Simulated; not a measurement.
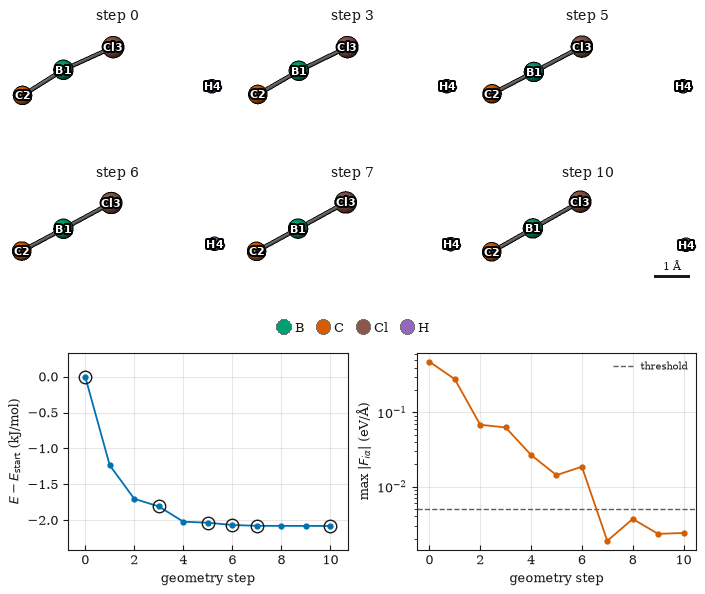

Frames of a relaxation of CHBCl (multiplicity 2), marked on the history of the run. A ball-and-stick model, seen at a tilt.

Level of theory: UKS PBE0-D4/def2-TZVP. (force threshold 0.005 eV/Å; at most 200 steps)

Describe the path.

H4 moves most after the best rigid fit: 0.14 Å. By element the largest moves are H 0.14 Å, Cl 0.12 Å, B 0.05 Å, C 0.03 Å. Near-neighbour distances that change, for instance: B1–Cl3 1.695 → 1.674 Å, B1–C2 1.476 → 1.456 Å. Among the angles between lasting bonds that change: C2–B1–Cl3 172.7° → 180.0°. The energy falls by 2.08 kJ/mol in 10 geometry steps. The largest force component goes from 0.48 to 0.0024 eV/Å. Cost: 51 s on 2 threads of AMD EPYC 9R45 96-Core (shared host). From step 0 to 3: B1 moves most (0.03 Å), energy −1.81 kJ/mol. From step 3 to 5: H4 moves most (0.04 Å), energy −0.23 kJ/mol. From step 5 to 6: H4 moves most (0.05 Å), energy −0.03 kJ/mol. From step 6 to 7: H4 moves most (0.04 Å), energy −0.01 kJ/mol. From step 7 to 10: Cl3 moves most (0.03 Å), energy 0.00 kJ/mol.

Limits of the set-up: the start holds two separate molecules, 3.3 Å apart at their closest, whose relative position is a soft coordinate.
